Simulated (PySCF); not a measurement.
**C$_{6}$H$_{16}$AlBO: density, localisation and related maps**

Input file:

```
{"job": {"kind": "nmr", "xc": "PBE0", "basis": "pcSseg-1"}, "charge": 0, "multiplicity": 1}
C     -2.316534     1.144997    -0.814402
B     -0.962499     0.280109    -0.733120
C     -1.172938    -1.323413    -0.719086
C      0.087276     0.857467     0.381922
C      0.012765     0.277795     1.790972
C      1.033549    -0.861196     1.793097
C      2.141804    -0.335634     0.901080
O      1.460335     0.460359    -0.076701
Al     1.291884     0.329264    -1.950416
H     -2.888734     1.016409     0.122616
H     -2.144771     2.227030    -0.938777
H     -2.978491     0.814821    -1.630893
H     -1.698976    -1.625774     0.204124
H     -0.253939    -1.930733    -0.780560
H     -1.813958    -1.640519    -1.557731
H      0.111402     1.958420     0.406701
H     -1.000612    -0.079247     2.024407
H      0.281893     1.031787     2.548052
H      0.598151    -1.771418     1.357891
H      1.400508    -1.105379     2.800116
H      2.707832    -1.117353     0.374155
H      2.845437     0.315453     1.445210
H     -0.391232     0.576680    -1.925809
H      1.729012    -1.133445    -2.389251
H      1.876314     1.649436    -2.613807
```

Launched as:

```sh
OMP_NUM_THREADS=1 python probes_run.py task.json out
```

Geometry: PBE0-D3(BJ)/def2-SVP.

Computed with PBE0/pcSseg-1, SCF density, gas phase, non-relativistic (PySCF 2.14.0).

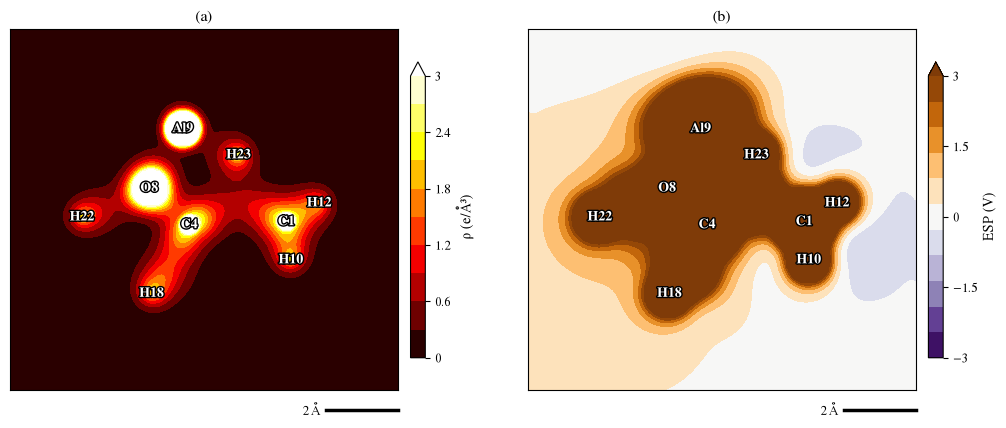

Figure 1. (a) electron density; (b) electrostatic potential on the plane of atoms O8, Al9 and H23.

Question: Describe what can be read from this map.

Answer:
- The plane passes through C, O, Al and H nuclei.
- Al–O (1.89 Å): the density is about 0.55 e/Å³ at the midpoint.
- C–H (1.11 Å): the density is about 1.8 e/Å³ at the midpoint.
- C–O (1.50 Å): the density is about 1.6 e/Å³ at the midpoint, with its minimum of 1.4 e/Å³ about 0.5 Å from C.
- In this plane, outside the dense part of the molecule, the potential is most negative (−0.6 V) near H12.

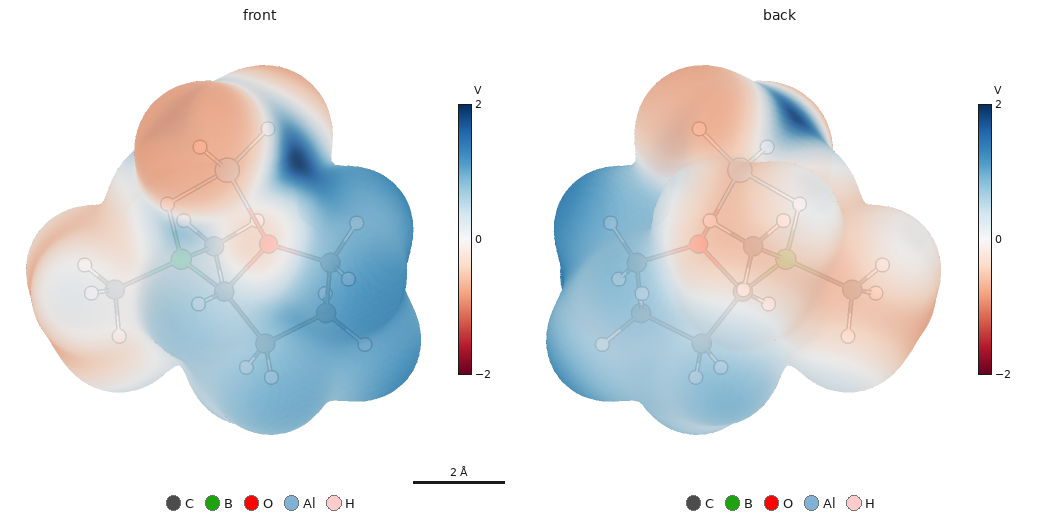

Figure 2. The electrostatic potential painted on the density surface at 0.002 e/bohr³, seen from the front and from behind; red is negative and blue positive.

Question: Describe the electrostatic potential map.

Answer: The most negative region (about −0.8 V) lies over H25, the most positive (about +1.7 V) over Al9.

Question: What dipole moment does the calculation give?

Answer: Its dipole moment is 4.02 D.

Run time: the PBE0/pcSseg-1 NMR shielding run behind this (25 atoms in its input) took 77 s of wall time on one thread of Arm Neoverse V2, with a peak memory of 1.2 GiB. The host was shared with other jobs.
